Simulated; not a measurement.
# One crystal, many levels of theory: CaI2 (2H monolayer), part 2 of 2

Wanted: a ladder of band gaps for CaI2 (2H monolayer), from density functionals to G0W0.

Density functionals, hybrids and G0W0, plane waves, PAW. Known limits of the many-body steps: finite bands, screening cutoff and k mesh; no spin-orbit coupling in G0W0; screening cutoff under 40 eV in some runs.

So far. Step 5 (HSE06 on the 3×3×1 mesh): Over mesh and listed points the gap is 4.332 eV, from k = Γ to k = (0.500, 0.000, 0.000). The least direct gap found is 4.509 eV, at k = (0.500, 0.000, 0.000). On the 3×3×1 mesh alone the same run gives 4.538 eV, so that mesh misses an edge of HSE06: 4.538 − 4.332 = +0.206 eV. HSE06 against PBE: 4.332 − 3.319 = +1.013 eV. The runs also differ in mesh (6×6×1 and 3×3×1), so how much of this comes from the functional alone is not known.

In doubt: masses and optical values from hybrid runs of this build are listed as unsure (step 8), which bears on the screening that GW takes from such a start.

**7. G0W0@PBE, 6×6×1 mesh, 683 empty bands, screening to 70 eV**

G0W0 replaces the xc potential by a self-energy built once from the orbitals of the start. Levels are corrected in the window of bands that the input names, at points of the mesh.

This step: G0W0 on PBE, plane waves, PAW.

Contents of input.yaml:

```yaml
crystal:
  lattice:
    - [4.3768936051, 0.0, 0.0]
    - [-2.1884468026, 3.7905010517, 0.0]
    - [0.0, 0.0, 31.0]
  atoms:
    - { symbol: Ca, position: [0.3333333333, 0.6666666667, 0.5] }
    - { symbol: I, position: [0.6666666667, 0.3333333333, 0.5627600542] }
    - { symbol: I, position: [0.6666666667, 0.3333333333, 0.4372399458] }
  periodic: [true, true, false]
kpoints:
  mp_grid: { grid: [6, 6, 1] }
hamiltonian:
  xc: pbe
scf:
  occupations: { method: fixed }
  convergence: { dr2_threshold: 1.0e-10 }
gw:
  n_empty_bands: 683
  ecut_chi: 70.0
  qp_bands: [v2, c2]
  qp_kpoints: band_edges
  screening: { model: contour_deformation }
```

Run with:

```sh
$ dft run input.yaml --threads 4 --pin off --max-ram 13824MiB --backend cpu --events-out ev --progress --plain --runs-dir out
```

Numbers of over 12 decimals in the logs are rounded to 6 here.

The program printed:

```text
[...]
Crystal: 3 atoms, lattice volume = 514.309 Å³
Basis set: ecut = 420 eV, 10129 PW (Γ)
Bands: 27, of which v1, the nominal top of the filled ones, is band 22 counted from 1 (21 counted from 0)
Symmetry: 12 space group operations
[...]
k-points: 7 of 36 (time reversal used)
[...]
5    24     -1.4976    -7.4359    -4.9702   -14.4759  0.7661     0.7084     0.5722  root ?
     6    21     -7.9125   -16.5286     1.8287   -13.1448  0.7822    -9.5241    -9.4676  root
     6    22     -6.8817   -17.0969     1.4684   -14.1890  0.7961    -8.3583    -8.3212  root
     6    23     -2.7821    -5.9514    -3.9580   -11.4108  0.7969    -1.2340    -1.2808  root
     6    24     -1.7814    -6.6740    -4.7422   -13.3474  0.7765     0.2535     0.1497  root ?
[key lines of the parts left out:]
SCF converged after 9 iterations
Free energy (F): -16847.296185 eV
Fermi energy:    -6.726299 eV
```

Elapsed: 14 min, on 4 threads of Arm Neoverse V1, shared host; peak memory 9.4 GiB.

This step gave:

```
bands summed                                    : 705
plane waves in the screening matrix             : 625
G0W0 gap over the corrected points              : 5.982 eV
k of the valence top                            : 0, 0, 0
k of the conduction bottom                      : 0, -0.5, 0
starting gap on the mesh                        : 3.319 eV
Z at the valence top                            : 0.7978
Z at the conduction bottom                      : 0.8112
least direct G0W0 gap over the corrected points : 6.242 eV
```

Over all 7 irreducible mesh points the G0W0 gap is 5.982 eV, from k = Γ to k = (0.000, -0.500, 0.000). The PBE gap of this run on the mesh is 3.319 eV. The two states that bound the G0W0 gap lie that far apart at the start, so the correction of the gap is 5.982 − 3.319 = +2.663 eV. The program marks 2 of the 28 corrected levels as in doubt (energies apart), neither edge state among them.

**8. G0W0@HSE06, 6×6×1 mesh, 317 empty bands, screening to 42 eV**

This step: G0W0 on HSE06, plane waves, PAW.

input.yaml: that of step 7 with these lines changed.

```diff
@@ -13,9 +13,8 @@
 hamiltonian:
-  xc: pbe
+  xc: hse06
 scf:
   occupations: { method: fixed }
-  convergence: { dr2_threshold: 1.0e-10 }
 gw:
-  n_empty_bands: 683
-  ecut_chi: 70.0
+  n_empty_bands: 317
+  ecut_chi: 42.0
   qp_bands: [v2, c2]
```

The program printed:

```text
[...]
Crystal: 3 atoms, lattice volume = 514.309 Å³
Basis set: ecut = 420 eV, 10129 PW (Γ)
Bands: 27, of which v1, the nominal top of the filled ones, is band 22 counted from 1 (21 counted from 0)
Symmetry: 12 space group operations
[...]
k-points: 7 of 36 (time reversal used)
[...]
SCF iter   1: F=—  HF=-16847.294759 eV  |F-HF|=—  |Δ(HF+E_count)|=         —  Δρ=7.80e-4  dr2=1.28e-2  ethr=1.77e-3  ⟨swp⟩=11.7  Hψ=1025  notcnv=0
[...]
1    23     -2.2954    -5.7264    -3.2258   -10.2335  0.8369    -0.9934    -1.0141  root
     1    24     -1.3694    -5.7243    -3.0045    -9.8734  0.8473    -0.2099    -0.2248  root
[...]
6    21     -8.7291   -16.5789     1.6985   -13.9559  0.8207    -9.6652    -9.6536  root
     6    22     -7.5905   -17.1510     1.4738   -14.8745  0.8328    -8.4002    -8.3931  root
     6    23     -2.3775    -5.2627    -3.2583    -9.7255  0.8357    -1.1543    -1.1730  root
     6    24     -1.1515    -5.8527    -3.6973   -11.0802  0.8252     0.4141     0.3787  root
[key lines of the parts left out:]
Free energy (F): -16857.734929 eV
Fermi energy:    -7.418477 eV
```

Run time: 11 min. Hardware: 4 threads; peak memory 7.4 GiB; 42 min of CPU time.

This step gave:

```yaml
bands_summed: 339
plane_waves_in_the_screening_matrix: 315
g0w0_gap_over_the_corrected_points: 6.137 eV
k_of_the_valence_top: 0, 0, 0
k_of_the_conduction_bottom: 0, -0.5, 0
starting_gap_on_the_mesh: 4.325 eV
z_at_the_valence_top: 0.8341
z_at_the_conduction_bottom: 0.8455
least_direct_g0w0_gap_over_the_corrected_points: 6.417 eV
```

Over all 7 irreducible mesh points the G0W0 gap is 6.137 eV, from k = Γ to k = (0.000, -0.500, 0.000). The HSE06 gap of this run on the mesh is 4.325 eV. The two states that bound the G0W0 gap lie that far apart at the start, so the correction of the gap is 6.137 − 4.325 = +1.812 eV. G0W0@HSE06 against G0W0@PBE with 339 bands (a further run, in the table below): 6.137 − 5.808 = +0.329 eV, with the same mesh, files and cutoffs, and both edges at the same k points.

**9. All levels together**

Each gap is the least one over the points named; times are wall times on shared hosts, not benchmarks. A G0W0 time includes the run's own self-consistent start. Runs with listed points see these and the mesh alone, so an edge that moves elsewhere is missed. Rows marked * are further runs, not shown as steps, whose inputs differ from the G0W0 step on the same start in the columns given; solver thresholds can differ too. Symmetry makes (0.500, 0.000, 0.000) and (0.000, -0.500, 0.000) one point.

```tsv
level	mesh	files, cutoff	bands summed, screening	points	gap (eV)	valence top	conduction bottom	least direct gap (eV)	time
PBE	6×6×1	soft_2 PAW, 420 eV	-	mesh and path	3.319	Γ	(0.500, 0.000, 0.000)	3.488	8.1 s
PBE+SOC	6×6×1	soft_2 PAW, 420 eV	-	mesh and path	2.987	Γ	(0.500, 0.000, 0.000)	3.319	57 s
r2SCAN	6×6×1	soft_2 PAW, 500 eV	-	mesh and listed points	3.724	Γ	(0.500, 0.000, 0.000)	3.889	10 s
HSE06	3×3×1	soft_2 PAW, 420 eV	-	mesh and listed points	4.332	Γ	(0.500, 0.000, 0.000)	4.509	49 s
PBE0	3×3×1	soft_2 PAW, 420 eV	-	mesh and listed points	5.039	Γ	(0.500, 0.000, 0.000)	5.223	47 s
G0W0@PBE*	6×6×1	soft_2 PAW, 420 eV	134, 21 eV	all 7 irreducible mesh points	5.742	Γ	(0.000, -0.500, 0.000)	6.014	43 s
G0W0@PBE*	6×6×1	soft_2 PAW, 420 eV	339, 42 eV	all 7 irreducible mesh points	5.808	Γ	(0.000, -0.500, 0.000)	6.084	3 min
G0W0@PBE	6×6×1	soft_2 PAW, 420 eV	705, 70 eV	all 7 irreducible mesh points	5.982	Γ	(0.000, -0.500, 0.000)	6.242	14 min
G0W0@PBE*	3×3×1	soft_2 PAW, 420 eV	339, 42 eV	all 3 irreducible mesh points	5.959	Γ	(0.000, 0.333, 0.000)	6.009	48 s
G0W0@HSE06	6×6×1	soft_2 PAW, 420 eV	339, 42 eV	all 7 irreducible mesh points	6.137	Γ	(0.000, -0.500, 0.000)	6.417	11 min
```

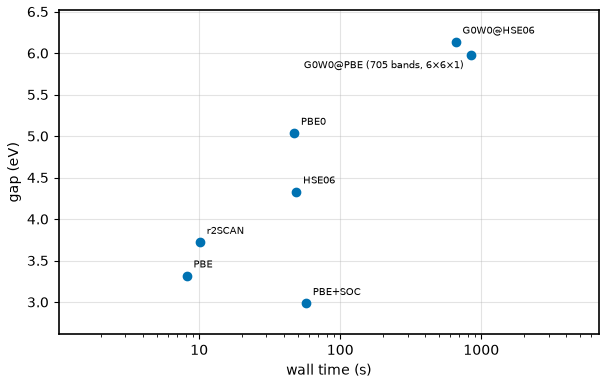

Gap against wall time for the runs shown as steps.

**10. Outcome**

```json
{
  "PBE, over mesh and path": "3.319 eV",
  "PBE+SOC, over mesh and path": "2.987 eV",
  "r2SCAN, over mesh and listed points": "3.724 eV",
  "HSE06, over mesh and listed points": "4.332 eV",
  "PBE0, over mesh and listed points": "5.039 eV",
  "G0W0@PBE (705 bands, 6×6×1), over all 7 irreducible mesh points": "5.982 eV",
  "G0W0@HSE06, over all 7 irreducible mesh points": "6.137 eV",
  "known limits": "finite bands, screening cutoff and k mesh; no spin-orbit coupling in G0W0; screening cutoff under 40 eV in some runs"
}
```

What this shows: The rows run from 2.987 eV (PBE+SOC) to 6.137 eV (G0W0@HSE06). They differ in mesh, plane-wave cutoff, bands and screening cutoff of G0W0 and the points over which the gap was sought as well as in level, so only pairs that share these are like for like. PBE+SOC against PBE: 2.987 − 3.319 = −0.332 eV, with the same mesh, set of files (read in its fully relativistic form for the spin-orbit run) and cutoff, and both edges at the same k points. PBE0 against HSE06: 5.039 − 4.332 = +0.707 eV, with the same mesh, files and cutoff, and both edges at the same k points. G0W0@HSE06 against G0W0@PBE with 339 bands: 6.137 − 5.808 = +0.329 eV, with the same mesh, files and cutoffs, and both edges at the same k points. G0W0@PBE (705 bands, 6×6×1) moves the gap of its own start on the mesh by 5.982 − 3.319 = +2.663 eV, between the same two levels. Both edges that PBE shows over mesh and path lie at k points where levels were corrected. Levels at other points were not corrected, so a lower G0W0 gap elsewhere in the zone is not ruled out. G0W0@HSE06 moves the gap of its own start on the mesh by 6.137 − 4.325 = +1.812 eV, between the same two levels. Both edges that HSE06 shows over mesh and listed points lie at k points where levels were corrected. Levels at other points were not corrected, so a lower G0W0 gap elsewhere in the zone is not ruled out. What spin-orbit coupling does to the G0W0 levels was not computed, so no sum with the G0W0 gap is formed. For G0W0@PBE: from 134 bands and 21 eV to 705 bands and 70 eV the gap moves by 5.982 − 5.742 = +0.240 eV (rung by rung 5.742, 5.808, 5.982 eV); bands and screening cutoff rise together, so their parts are not told apart. A line in one over the bands through the two highest rungs gives 5.982 + (5.982 − 5.808) × 339 / (705 − 339) = 6.143 eV, and through the pair below 5.808 + (5.808 − 5.742) × 134 / (339 − 134) = 5.851 eV. The two differ by 0.292 eV, not under the 0.030 eV asked, so the law does not hold well over these rungs and the limit is not known. The other G0W0 rows are shown at one basis each (339 bands), so their distance from the limit is not known here. With the 3×3×1 mesh in place of the 6×6×1 mesh and all else as in the G0W0@PBE row with 339 bands, the gap differs by 5.959 − 5.808 = +0.151 eV, and that of the start by 3.481 − 3.319 = +0.162 eV; an edge lies at another k point, so this need not be the shift of one pair of states. For G0W0@PBE (705 bands, 6×6×1): the program marks 2 of the 28 corrected levels as in doubt (energies apart), neither edge state among them. The G0W0 runs are scalar-relativistic. G0W0 is shown with one set of atomic data (soft_2 PAW), so the error from the files is not known here. A screening cutoff under 40 eV is crude: G0W0@PBE with 134 bands at 21 eV. Failed or unusable runs of this series, left out of the table: G0W0@PBE (6×6×1 mesh, soft_2 PAW files, 420 eV, 1256 empty bands) reached its time limit after 25 min.

[Paths, hosts, dates, memory and timing lines, banners, echoed tables and standing remarks are left out of the program output.]

[Logs are printed without paths, hosts, clocks, repeated set-up lines and the standing remarks that a program may print on its own settings, such as how far it seeks lower states.]

[Runs of the session that timed out or met a known fault of the program may be left out.]

[Cells called generated may have been cut or substituted from an entry of the Crystallography Open Database or the Materials Project.]

[Hosts, paths, dates, database ids (printed as entryN), source tags and the programs' standing remarks are cut or masked in the printed files.]
